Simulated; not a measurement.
## BiB (model cell, started as layered BN type): following an unstable mode

Aim: this structure of BiB (model cell, started as layered BN type) is to be tested for unstable modes, and one is followed downhill.

Program: an electronic-structure code. Level of theory: DFT LDA, scalar-relativistic, plane waves, PAW. Results are calculated unless marked as measured.

The structure was built from a prototype and need not be the compound's stable phase.

### 1. The starting structure

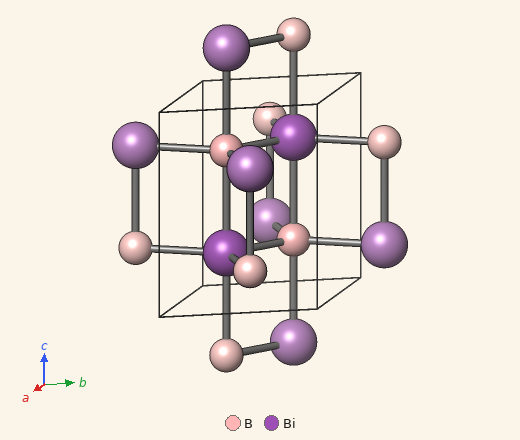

The cell as given, slightly off an axis (boron pink, bismuth purple). Some periodic images of atoms are drawn too.

Coordinates:

```cif
data_structure
_symmetry_space_group_name_H-M 'P6_3/mmc'
_symmetry_Int_Tables_number 194
_cell_length_a 4.1625
_cell_length_b 4.1625
_cell_length_c 5.3326
_cell_angle_alpha 90.000
_cell_angle_beta 90.000
_cell_angle_gamma 120.000
_cell_volume 80.02
loop_
_atom_site_label
_atom_site_type_symbol
_atom_site_symmetry_multiplicity
_atom_site_Wyckoff_symbol
_atom_site_fract_x
_atom_site_fract_y
_atom_site_fract_z
_atom_site_occupancy
B1 B 2 c 0.33333 0.66667 0.25000 1
Bi1 Bi 2 d 0.66667 0.33333 0.25000 1
```

### 2. Phonons on a q mesh

The cell comes from relaxations at this level that are not shown. Stability and thermal properties need the whole zone. Linear response on a 3×3×2 q mesh gives force constants as far as a supercell of that size would.

Contents of input.yaml:

```yaml
crystal:
  lattice:
    - [4.1624801381, -2.9003e-06, 0.0]
    - [-2.0812375574, 3.6048149925, 0.0]
    - [0.0, 0.0, 5.3326373303]
  atoms:
    - { symbol: B, position: [0.3333333333, 0.6666666667, 0.25] }
    - { symbol: B, position: [0.6666666667, 0.3333333333, 0.75] }
    - { symbol: Bi, position: [0.6666666667, 0.3333333333, 0.25] }
    - { symbol: Bi, position: [0.3333333333, 0.6666666667, 0.75] }
kpoints:
  mp_grid: { grid: [12, 12, 8] }
hamiltonian:
  xc: lda
scf:
  occupations: { method: methfessel_paxton, width: 0.2 }
output:
  eigenvalues: true
phonons:
  method: dfpt
  qmesh: [3, 3, 2]
  temperatures: { t_max: 1000, t_step: 50 }
  qpath:
    path:
      - [[0.0, 0.0, 0.0], [0.5, 0.0, 0.0], [0.33333333, 0.33333333, 0.0], [0.0, 0.0, 0.0], [0.0, 0.0, 0.5], [0.5, 0.0, 0.5], [0.33333333, 0.33333333, 0.5], [0.0, 0.0, 0.5]]
      - [[0.5, 0.0, 0.5], [0.5, 0.0, 0.0]]
      - [[0.33333333, 0.33333333, 0.5], [0.33333333, 0.33333333, 0.0]]
    npoints: 10
```

Started as:

```sh
$ dft run input.yaml --threads 4 --pin off --max-ram 7168MiB --backend cpu --events-out ev --progress --plain --runs-dir out
```

Numbers of over 12 decimals in the logs are rounded to 6 here.

Log:

```text
Warning: phonons: the dynamical matrix that this run interpolates holds no multipole term above the dipole-dipole one, and a site of this crystal is no centre of inversion, so its interpolated transverse optical and acoustic branches and sound speeds can stay off near Gamma, and the density of states and the thermodynamics with them. What a run solves at a wave vector of phonons.qpoints, Gamma apart, where the deck admits one, is free of this, and under fd what a larger phonons.supercell samples
Engine: dft, x86_64-unknown-linux-gnu
Pseudopotentials: kind: paw
Pseudopotential: B, paw, valence charge 3, recommended cutoff 420 eV (normal), B.paw
Pseudopotential: Bi, paw, valence charge 15, recommended cutoff 420 eV (normal), Bi.paw
Functional definition: SPW92
  exchange = slater_x
  correlation = pw_c
Crystal: 4 atoms, lattice volume = 80.016 Å³
Basis set: ecut = 420 eV, 1559 PW (Γ), exchange–correlation on 60×60×72 points (8 copies of the dense FFT grid, shifted against one another)
Bands: 22, of which v1, the nominal top of the filled ones, is band 18 counted from 1 (17 counted from 0)
Symmetry: 24 space group operations
k-points: 95 of 1152
Non-local potential: B, projectors of the file, l = 0: 2, l = 1: 2, l = 2: 1
Non-local potential: Bi, projectors of the file, l = 0: 2, l = 1: 2, l = 2: 2, l = 3: 2
PAW form: soft (Blöchl's): semilocal exchange-correlation on the pseudo side does not see the compensation charge
PAW frozen core: B, regenerated for the run's functional, and the local potential with it (the file was generated under x = pbe(κ = 0.804, μ = 0.219515), c = pbe(β = 0.066725))
PAW frozen core: Bi, regenerated for the run's functional, and the local potential with it (the file was generated under x = pbe(κ = 0.804, μ = 0.219515), c = pbe(β = 0.066725))
PAW one-centre angular grid: B, 110 points (default); XC on 64 Gauss nodes
PAW one-centre angular grid: Bi, 590 points (default); XC on 64 Gauss nodes
Initial density: superposition of atomic densities (neutral atoms: chi_scale 0, normalization atom), corrected by the library's trained network
Initial wavefunctions: pseudopotential atomic-orbital guess
Functional: x = slater, c = lda
SCF iter   1: F=—  HF=-24466.469335 eV  |F-HF|=—  |Δ(HF+E_count)|=         —  Δρ=7.19e-3  dr2=5.85e-2  ethr=1.77e-3  ⟨swp⟩=5.1  Hψ=9639  notcnv=0
preconditioner: auto → LDOS  [metal: Δε(μ)=0.031 eV  Ē_g=17.772 eV  σ=0.200 eV  W_gap=0.13  n_scr=22 (ndim 8)  ℏωp=24.9 eV  f_vac=0.018  D(μ)=1.63/eV (n_scr^D=8)  β→1.0]
SCF iter   2: F=—  HF=-24466.452126 eV  |F-HF|=—  |Δ(HF+E_count)|=   1.72e-2  S|Δr|=    0.00e0  Δρ=1.45e-3  dr2=8.36e-4  ethr=1.62e-4  ⟨swp⟩=2.1  Hψ=3245  notcnv=0
SCF iter   3: F=—  HF=-24466.452113 eV  |F-HF|=—  |Δ(HF+E_count)|=   1.33e-5  S|Δr|=    0.00e0  Δρ=5.11e-4  dr2=1.60e-4  ethr=2.32e-6  ⟨swp⟩=2.0  Hψ=3799  notcnv=0
SCF iter   4: F=—  HF=-24466.452034 eV  |F-HF|=—  |Δ(HF+E_count)|=   7.91e-5  S|Δr|=    0.00e0  Δρ=1.14e-4  dr2=1.17e-5  ethr=4.44e-7  ⟨swp⟩=2.1  Hψ=3532  notcnv=0
SCF iter   5: F=—  HF=-24466.452012 eV  |F-HF|=—  |Δ(HF+E_count)|=   2.14e-5  S|Δr|=    0.00e0  Δρ=2.75e-5  dr2=6.62e-7  ethr=3.25e-8  ⟨swp⟩=2.0  Hψ=2648  notcnv=0
SCF iter   6: F=—  HF=-24466.452025 eV  |F-HF|=—  |Δ(HF+E_count)|=   1.27e-5  S|Δr|=    0.00e0  Δρ=2.94e-6  dr2=6.57e-9  ethr=1.84e-9  ⟨swp⟩=2.0  Hψ=2858  notcnv=0
SCF iter   7: F=—  HF=-24466.452025 eV  |F-HF|=—  |Δ(HF+E_count)|=  4.37e-11  S|Δr|=    0.00e0  Δρ=3.63e-7  dr2=8.72e-11  ethr=1.82e-11  ⟨swp⟩=2.1  Hψ=3846  notcnv=0
SCF iter   8: F=-24466.452025 eV  HF=-24466.452025 eV  |F-HF|=3.64e-12  |Δ(HF+E_count)|=  1.75e-10  S|Δr|=    0.00e0  Δρ=6.82e-8  dr2=2.27e-12  ethr=1.00e-12  ⟨swp⟩=6.6  Hψ=11415  notcnv=0
SCF 1 converged in 8 iterations: F = -24466.452025 eV  dr2 = 2.27e-12
  greatest PAW one-centre occupation: 0.988 electrons in one spin orbital (limit 2), on the Bi atom at site 3 (counted from 0), in its partial waves of l = 2
Initial density: read from a saved state, or passed on in memory by an earlier SCF of this step, an earlier step, the calling program or the single point that the run made first
iter 1 solved again at ethr=4.02e-8 eV; its pass at ethr=3.10e-3 eV (dr2=1.45e-5 eV) is discarded
SCF iter   1: F=—  HF=-24466.452029 eV  |F-HF|=—  |Δ(HF+E_count)|=         —  Δρ=5.85e-7  dr2=2.46e-10  ethr=4.02e-8  ⟨swp⟩=3.6  Hψ=16478  notcnv=0
eigensolver tolerance schedule: the retry pair's looser diagonalisation over-reported the residual by 58788.52 of it (diagonalisation noise at 3.21 of the residual, at the tolerance the schedule requests for it); recorded, not acted on — ethr = c·dr2/N_el stays at c = 1.0e-1
preconditioner: auto → LDOS  [metal: Δε(μ)=0.015 eV  Ē_g=17.724 eV  σ=0.200 eV  W_gap=0.06  n_scr=22 (ndim 8)  ℏωp=24.9 eV  f_vac=0.012  D(μ)=1.64/eV (n_scr^D=8)  β→1.0]
SCF iter   2: F=—  HF=-24466.452025 eV  |F-HF|=—  |Δ(HF+E_count)|=   3.56e-6  S|Δr|=    0.00e0  Δρ=8.04e-7  dr2=3.77e-10  ethr=1.00e-12  ⟨swp⟩=4.1  Hψ=6715  notcnv=0
SCF iter   3: F=—  HF=-24466.452025 eV  |F-HF|=—  |Δ(HF+E_count)|=  1.42e-10  S|Δr|=    0.00e0  Δρ=3.27e-7  dr2=8.42e-11  ethr=1.00e-12  ⟨swp⟩=2.9  Hψ=4460  notcnv=0
SCF iter   4: F=—  HF=-24466.452025 eV  |F-HF|=—  |Δ(HF+E_count)|=  1.82e-11  S|Δr|=    0.00e0  Δρ=2.45e-7  dr2=4.23e-11  ethr=1.00e-12  ⟨swp⟩=1.0  Hψ=2090  notcnv=0
SCF iter   5: F=-24466.452025 eV  HF=-24466.452025 eV  |F-HF|=3.64e-12  |Δ(HF+E_count)|=  7.28e-12  S|Δr|=    0.00e0  Δρ=1.06e-7  dr2=8.26e-12  ethr=1.00e-12  ⟨swp⟩=2.0  Hψ=4937  notcnv=0
SCF 2 converged in 5 iterations: F = -24466.452025 eV  dr2 = 8.26e-12
phonons: the bands overlap, so this run is a metal and interpolates without the dipole-dipole term. If the crystal is really an insulator or semiconductor, its LO-TO splitting is missing
NSCF: frozen V_eff on 95 k-points
NSCF: frozen V_eff on 370 k-points
DFPT response loops at q = (0, 0, 0) (fractional): preconditioner auto → Kerker (q_TF=auto, 2.388 Å⁻¹) (partly filled bands, converged f_vac=0.012); β = 1.00, the filter's whole step (`scf.mixing.beta` (0.50) is not read by the response loops under this deck's `scf.mixing.preconditioner`; to damp them name `kerker` or `kerker_dos`, under which they read `scf.mixing.beta`, and type it under 1.00, their step now; both keys bind the ground state too); Broyden in place of MSR1
NSCF: frozen V_eff on 740 k-points
DFPT response loops at q = (0, 0, -0.5) (fractional): mixed as the last ones told, above
NSCF: frozen V_eff on 1440 k-points
DFPT response loops at q = (0, 0.333333, 0) (fractional): mixed as the last ones told, above
NSCF: frozen V_eff on 1440 k-points
DFPT response loops at q = (0, 0.333333, -0.5) (fractional): mixed as the last ones told, above
NSCF: frozen V_eff on 1440 k-points
DFPT response loops at q = (0.333333, 0.333333, 0) (fractional): mixed as the last ones told, above
NSCF: frozen V_eff on 1440 k-points
DFPT response loops at q = (0.333333, 0.333333, -0.5) (fractional): mixed as the last ones told, above
SCF converged after 8 iterations
Stability not checked: this state was not tested for a lower state beside it, because cold or Methfessel-Paxton smearing, or corrected tetrahedra, fill the levels in a way that the test cannot read (fill_not_monotonic; see scf.lower_state_search)
Free energy (F): -24466.452025 eV
Harris-Foulkes:  -24466.452025 eV  (|F-HF|=3.64e-12)
Internal energy: -24466.453569 eV  (E = F + TS)
E sigma→0 (E₀):  -24466.452411 eV
Entropy (-TS):   0.001544 eV (0.386 meV/atom)
Fermi energy:    10.358807 eV
--- Per-component energies (eV) ---
  E_band       = -170.839781
  E_kinetic    = 695.927446
  E_local      = -3072.875004  (includes V_loc(G=0)·N_el)
  E_nonlocal   = 1156.144142
  E_hartree    = 999.228639
  E_xc         = -361.443068
  E_vxc        = -361.145241  (∫ρ·V_xc dr)
  E_paw        = -20853.168483  (= ΣΔE_a)
  E_vpaw       = -587.347325  (= ΣTr[D̂ρ^β])
  E_aug_tail   = -0.001070  (compensation charges beyond the density's cutoff)
  E_ewald      = -3030.348070
  E_core_change = 0.081899  (= ΣΔE_core)
  E_smearing   = 0.001544  (= −TS)
  E_closure    = 0.000000  (closes the sum)
  Σ components = -24466.452025   (vs F -24466.452025, Δ=0.00e0)
--- Band table (eV; the first three rows and the last of 95) ---
  k-point 0: bands = [... 14 lower, 7.7741, 7.7741, 10.3778, 10.3778, 10.8010, 11.1391, 12.4827, 12.4827]
  k-point 1: bands = [... 14 lower, 7.8502, 7.8502, 9.9679, 10.2444, 10.2444, 12.0360, 12.5391, 12.5391]
  k-point 2: bands = [... 14 lower, 8.0733, 8.0733, 9.1053, 9.8840, 9.8840, 12.6723, 12.7266, 12.7266]
  k-point 94: bands = [... 14 lower, 5.8673, 5.8673, 11.4893, 11.4893, 12.5282, 12.5282, 13.8387, 13.8387]
--- Phonons (Γ-DFPT): 4 representative perturbations + reference (Σ response iterations 12) ---
  ASR residual: 5.069e-5 → 0.000e0 eV/Å²; symmetrization residual: 4.050e-6 eV/Å²
  ASR residual per site (eV/Å²): 7.87e-6 7.87e-6 5.07e-5 5.07e-5
  Γ frequencies (cm⁻¹): -135.13 -90.36 0.00 0.00 0.00 76.02 76.02 144.45 459.60 459.60 475.55 475.55
--- Phonons (arbitrary-q DFPT): 6 irreducible q on the 3×3×2 mesh ---
  q = [0.0000, 0.0000, 0.0000] (star 1, of the zone-centre solve; hermiticity 8.71e-7, symmetrization 3.02e-8): -135.13 -90.36 -0.00 0.00 0.00 76.02 76.02 144.45 459.60 459.60 475.55 475.55
  q = [0.0000, 0.0000, -0.5000] (star 1, 4 solved perturbations in 930 linear systems a pass and spin channel, the states on 370 of 1152 k-point pairs; hermiticity 7.81e-7, symmetrization 7.81e-8): 50.02 50.02 50.02 50.02 69.82 69.82 278.31 278.31 466.70 466.70 466.70 466.70
  q = [0.0000, 0.3333, 0.0000] (star 6, 6 solved perturbations in 3660 linear systems a pass and spin channel, the states on 720 of 1152 k-point pairs; hermiticity 9.13e-7, symmetrization 5.75e-8): -112.24 -63.42 29.11 74.85 85.08 86.41 102.52 143.34 409.08 415.22 448.68 449.25
  q = [0.0000, 0.3333, -0.5000] (star 6, 6 solved perturbations in 3660 linear systems a pass and spin channel, the states on 720 of 1152 k-point pairs; hermiticity 6.92e-7, symmetrization 4.09e-7): 46.29 46.29 63.21 63.21 104.22 104.22 213.24 213.24 429.82 429.82 439.87 439.87
  q = [0.3333, 0.3333, 0.0000] (star 2, 4 solved perturbations in 1750 linear systems a pass and spin channel, the states on 720 of 1152 k-point pairs; hermiticity 1.03e-6, symmetrization 5.12e-8): -114.68 -114.68 60.40 96.50 96.50 106.22 113.04 113.04 382.26 382.26 415.60 442.84
  q = [0.3333, 0.3333, -0.5000] (star 2, 4 solved perturbations in 1750 linear systems a pass and spin channel, the states on 720 of 1152 k-point pairs; hermiticity 3.75e-7, symmetrization 3.79e-8): 34.51 34.51 89.56 89.56 109.62 109.62 167.46 167.46 405.58 405.58 440.51 440.51
  sum rule: each row above includes the acoustic sum rule's correction from the zone centre's row sums; it moved no ω² by more than (0.44 cm⁻¹)²
  mesh force constants: q→R imaginary residual 1.30e-16; ASR residual 5.069e-5 → 0.000e0 eV/Å²; symmetrization residual 7.105e-15 eV/Å²
  interpolated dispersion: 93 rows × 12 modes
  density of states and harmonic sums: on the 18×18×12 q-mesh, interpolated from the force constants of a 3×3×2 supercell (no non-analytic term)
  largest difference from the sums on the solved wave vectors: F 4.73e-2 eV, S 5.88e-5 and C_V 1.31e-5 eV/K
  zero-point energy: 0.149044 eV/cell   skipped modes (ω ≤ 0): 266, of them read as no rigid motion or as one in doubt: 263 (1.031e0 modes/cell left out, lowest -135.13 cm⁻¹)   left out of the sums: 8.60e-2 of the cell's modes: C_V's classical limit lies that fraction below 3 k_B per atom; for a crystal, a wire or a layer, F and S can be off by more, and a phonons.interpolated_qmesh denser along its periods is the remedy for the sampling
```

Run time: 4.7 min. Hardware: 4 threads of Intel Xeon 6975P-C (Granite Rapids), shared host; peak memory 3.6 GiB; 18 min of CPU time.

The column dr2 measures how far the density is from self-consistency, as an energy; F and HF (Harris–Foulkes) agree once it is small.

Numbers from this step:

```
volume per atom                                         : 20.00 Å³
gap on the k-mesh                                       : 0 eV
sum-rule residual before enforcement                    : 5.07e-5 eV/Å²
lowest frequency on the path                            : -135.1 cm⁻¹
point group                                             : 6/mmm
highest frequency on the path or at a solved wavevector : 475.6 cm⁻¹
highest optical mode at the zone centre (no LO-TO term) : 475.6 cm⁻¹
lowest optical zone-centre mode                         : -135.1 cm⁻¹
lowest mode on the q mesh (acoustic modes at Γ apart)   : -135.1 cm⁻¹
```

Frequencies (cm⁻¹) solved at each irreducible wavevector; negative means imaginary. Frequencies by wavevector, by row:

| q in reciprocal lattice units | star | mode 1 | mode 2 | mode 3 | mode 4 | mode 10 | mode 11 | mode 12 |
| --- | --- | --- | --- | --- | --- | --- | --- | --- |
| 0 0 0 | 1 | -135.1 | -90.4 | 0 | 0 | 459.6 | 475.6 | 475.6 |
| 0 0 -0.5 | 1 | 50 | 50 | 50 | 50 | 466.7 | 466.7 | 466.7 |
| 0 0.3333 0 | 6 | -112.2 | -63.4 | 29.1 | 74.8 | 415.2 | 448.7 | 449.2 |
| 0 0.3333 -0.5 | 6 | 46.3 | 46.3 | 63.2 | 63.2 | 429.8 | 439.9 | 439.9 |
| 0.3333 0.3333 0 | 2 | -114.7 | -114.7 | 60.4 | 96.5 | 382.3 | 415.6 | 442.8 |
| 0.3333 0.3333 -0.5 | 2 | 34.5 | 34.5 | 89.6 | 89.6 | 405.6 | 440.5 | 440.5 |

Interpolated from a 3×3×2 q mesh. Phonon branches along the path, in cm⁻¹:

| point | branch 1 | branch 2 | branch 3 | branch 4 | branch 9 | branch 10 | branch 11 | branch 12 |
| --- | --- | --- | --- | --- | --- | --- | --- | --- |
| Γ | -135 | -90 | 0 | 0 | 460 | 460 | 476 | 476 |
| M | -100 | -86 | 20 | 82 | 392 | 404 | 434 | 434 |
| K | -115 | -115 | 60 | 96 | 382 | 382 | 416 | 443 |
| Γ | -135 | -90 | 0 | 0 | 460 | 460 | 476 | 476 |
| A | 50 | 50 | 50 | 50 | 467 | 467 | 467 | 467 |
| L | 44 | 44 | 62 | 62 | 419 | 419 | 431 | 431 |
| H | 34 | 34 | 90 | 90 | 406 | 406 | 440 | 440 |
| A | 50 | 50 | 50 | 50 | 467 | 467 | 467 | 467 |
| jump to L | 44 | 44 | 62 | 62 | 419 | 419 | 431 | 431 |
| M | -100 | -86 | 20 | 82 | 392 | 404 | 434 | 434 |
| jump to H | 34 | 34 | 90 | 90 | 406 | 406 | 440 | 440 |
| K | -115 | -115 | 60 | 96 | 382 | 382 | 416 | 443 |

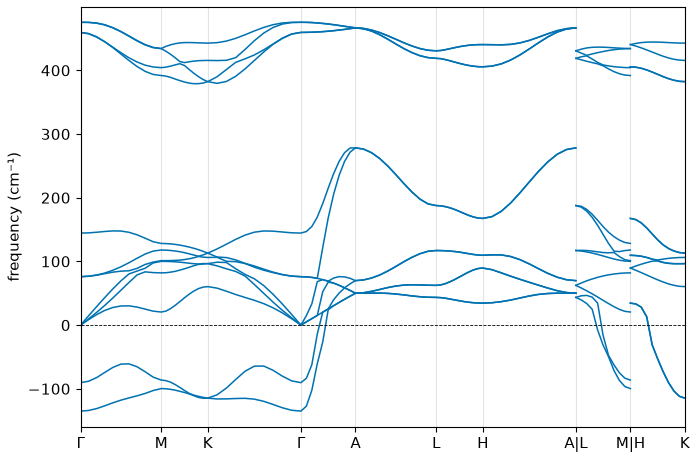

Phonon branches along the path.

Symmetry leaves 6 wavevectors to solve. The lowest mode among them, the acoustic zeros apart, lies at Γ and is imaginary, 135.1i cm⁻¹, so the energy falls along it.

### 3. The mode frozen in, largest atomic shift 0 Å

The mode followed lies at q = (0.333, 0.333, 0) with frequency 114.7i cm⁻¹ and is 2-fold degenerate, one of the unstable modes though not the softest. At small amplitude the distorted cell has space group no. 36 by a symmetry search on the positions. The undistorted cell that holds it gives the zero of energy on the same k mesh.

System of this step: BiB (model cell, started as layered BN type). It takes space group P6_3/mmc (No. 194, hexagonal). The conventional cell has a = 4.162 Å, b = 4.162 Å, c = 5.333 Å, α = 90.00°, β = 90.00°, γ = 120.00°. Nearest to B lie 5 Bi at 2.40 to 2.67 Å. Nearest to Bi lie 5 B at 2.40 to 2.67 Å. Farther neighbours are not listed.

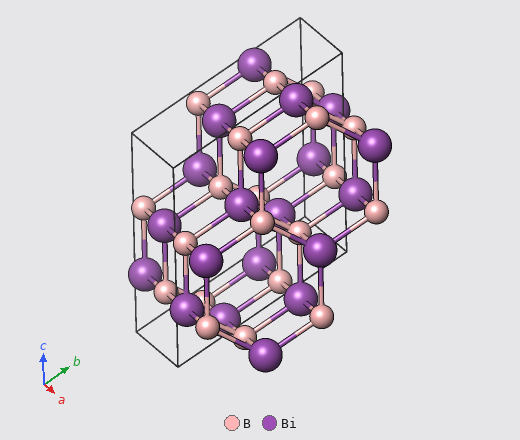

The cell of this step (boron pink, bismuth purple). 2×1×1 cells are drawn. Some periodic images of atoms are drawn too.

Contents of input.yaml:

```yaml
crystal:
  lattice:
    - [0.0, 0.0, 5.3326373303]
    - [6.2437176955, -3.6048178928, 0.0]
    - [6.2437227189, 3.604809192, 0.0]
  atoms:
    - { symbol: B, position: [0.25, 0.6666666667, 0.3333333333] }
    - { symbol: B, position: [0.25, 0.0, 0.6666666667] }
    - { symbol: B, position: [0.25, 0.3333333333, 1.0] }
    - { symbol: B, position: [0.75, 0.0, 0.3333333333] }
    - { symbol: B, position: [0.75, 0.3333333333, 0.6666666667] }
    - { symbol: B, position: [0.75, 0.6666666667, 0.0] }
    - { symbol: Bi, position: [0.25, 0.0, 0.3333333333] }
    - { symbol: Bi, position: [0.25, 0.3333333333, 0.6666666667] }
    - { symbol: Bi, position: [0.25, 0.6666666667, 0.0] }
    - { symbol: Bi, position: [0.75, 0.6666666667, 0.3333333333] }
    - { symbol: Bi, position: [0.75, 0.0, 0.6666666667] }
    - { symbol: Bi, position: [0.75, 0.3333333333, 1.0] }
kpoints:
  mp_grid: { grid: [8, 6, 6] }
hamiltonian:
  xc: lda
scf:
  occupations: { method: methfessel_paxton, width: 0.2 }
output:
  forces: true
  stress: true
  eigenvalues: true
```

Log:

```text
[...]
Crystal: 12 atoms, lattice volume = 240.048 Å³
Basis set: ecut = 420 eV, 4649 PW (Γ)
Bands: 66, of which v1, the nominal top of the filled ones, is band 54 counted from 1 (53 counted from 0)
Symmetry: 72 space group operations
[...]
k-points: 35 of 288
[...]
k-point 0: bands = [... 50 lower, 7.7747, 7.7747, 10.3787, 10.3787, 10.8006, 11.1396, 12.4830, 12.4830, ... 8 higher]
  k-point 1: bands = [... 50 lower, 7.9686, 8.7389, 9.3167, 10.2027, 10.6009, 11.5572, 11.8985, 12.0129, ... 8 higher]
  k-point 2: bands = [... 50 lower, 8.4632, 8.5919, 9.6758, 9.7399, 10.0259, 10.0528, 11.2082, 12.0913, ... 8 higher]
  k-point 34: bands = [... 50 lower, 10.2820, 10.2820, 10.2820, 10.2820, 10.7159, 10.7159, 10.7159, 10.7159, ... 8 higher]
[key lines of the parts left out:]
SCF converged after 6 iterations
Free energy (F): -73399.334856 eV
Fermi energy:    10.351551 eV
P = ⅓ Tr σ = 0.0171 GPa (0.171 kbar)
```

Run time: 3.9 s. Hardware: 4 threads; peak memory 1.1 GiB; 15 s of CPU time.

Numbers from this step:

```yaml
pressure: 0.01712 GPa
energy_from_the_undistorted_cell: 0 meV/atom
```

The run ends at a pressure of 0.02 GPa.

(Part 1 of 3 ends here.)

[Logs are printed without paths, hosts, clocks, repeated set-up lines and the standing remarks that a program may print on its own settings, such as how far it seeks lower states.]

[Hosts, paths, dates, database ids (printed as entryN), source tags and the programs' standing remarks are cut or masked in the printed files.]
